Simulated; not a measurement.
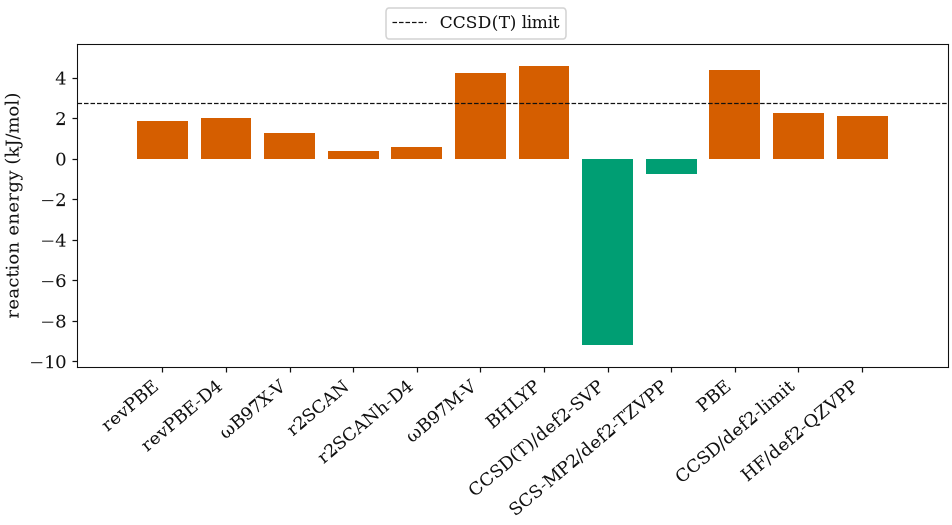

Electronic reaction energy of SiPNH₅F (N[SiH](F)P) + CH₃FMg ([CH3][Mg][F]) → CH₆FPSi (C[SiH](F)P) + MgNH₂F ([NH2][Mg][F]) (SMILES in brackets) at several levels (functionals in def2-TZVPP unless a basis is named), isolated molecules at PBE0-D4 triple-zeta geometries, minima by their frequencies, no zero-point or thermal terms. The line is frozen-core CCSD(T) at the basis limit (MP2 extrapolated from triple and quadruple zeta, plus CCSD(T) less MP2 in a smaller set). No dispersion term is added to revPBE, r2SCAN, BHLYP and PBE. The distance of CCSD(T)/def2-SVP and SCS-MP2/def2-TZVPP to the limit includes basis error.

Which level comes closest to the line (CCSD(T) limit), and which misses most?

Closest CCSD/def2-limit (2.3 kJ/mol), against 2.8 kJ/mol; farthest CCSD(T)/def2-SVP (−9.2 kJ/mol).

Give the values.

| level | kJ/mol | less CCSD(T) limit |
| --- | --- | --- |
| revPBE | 1.9 | −0.9 |
| revPBE-D4 | 2.0 | −0.7 |
| ωB97X-V | 1.3 | −1.5 |
| r2SCAN | 0.4 | −2.4 |
| r2SCANh-D4 | 0.6 | −2.2 |
| ωB97M-V | 4.2 | 1.5 |
| BHLYP | 4.5 | 1.8 |
| CCSD(T)/def2-SVP | −9.2 | −11.9 |
| SCS-MP2/def2-TZVPP | −0.7 | −3.5 |
| PBE | 4.4 | 1.6 |
| CCSD/def2-limit | 2.3 | −0.5 |
| HF/def2-QZVPP | 2.1 | −0.7 |
| CCSD(T) limit | 2.8 | 0.0 |

Caveats: outer-core shells are correlated without core-valence functions, which makes the correlated values less sure.
